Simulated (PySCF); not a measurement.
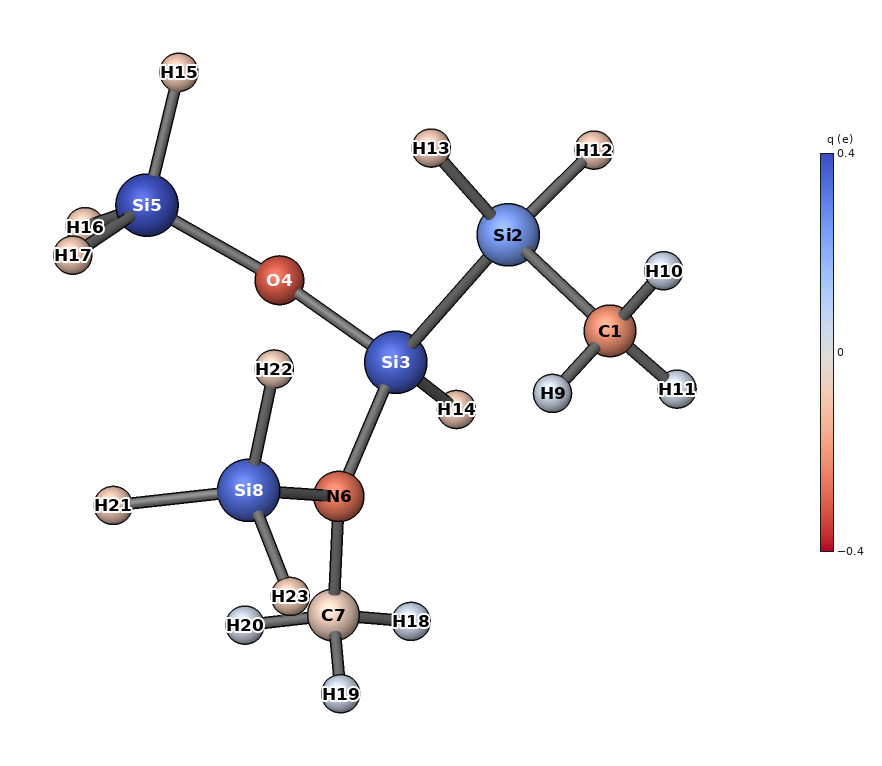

Atoms are coloured by their Hirshfeld charges. Computed geometry: GFN2-xTB optimisation. No frequency run is at hand to confirm it as a minimum. Method: PBE0/pcSseg-1, gas phase (PySCF 2.14.0).

### Which atom carries the highest charge (most positive or least negative)?

Si5 (0.39 e).

### And the lowest?

O4 (−0.31 e).

List the Hirshfeld charges.

| atom | value (e) |
| --- | --- |
| C1 | −0.21 |
| Si2 | 0.24 |
| Si3 | 0.36 |
| O4 | −0.31 |
| Si5 | 0.39 |
| N6 | −0.26 |
| C7 | −0.07 |
| Si8 | 0.34 |
| H9 | 0.04 |
| H10 | 0.04 |
| H11 | 0.04 |
| H12 | −0.08 |
| H13 | −0.08 |
| H14 | −0.08 |
| H15 | −0.08 |
| H16 | −0.08 |
| H17 | −0.08 |
| H18 | 0.05 |
| H19 | 0.04 |
| H20 | 0.04 |
| H21 | −0.08 |
| H22 | −0.07 |
| H23 | −0.08 |

The geometry is semi-empirical. Around Si such bond lengths and angles can be off by a tenth of an ångström or more and by several degrees, and values that hang on the shape move with them.

Time and hardware: the PBE0/pcSseg-1 NMR shielding run behind this (23 atoms in its input) needed 70 s of wall time on one thread of Arm Neoverse V1, with a peak memory of 1.1 GiB. The host was shared, so the time is rough.
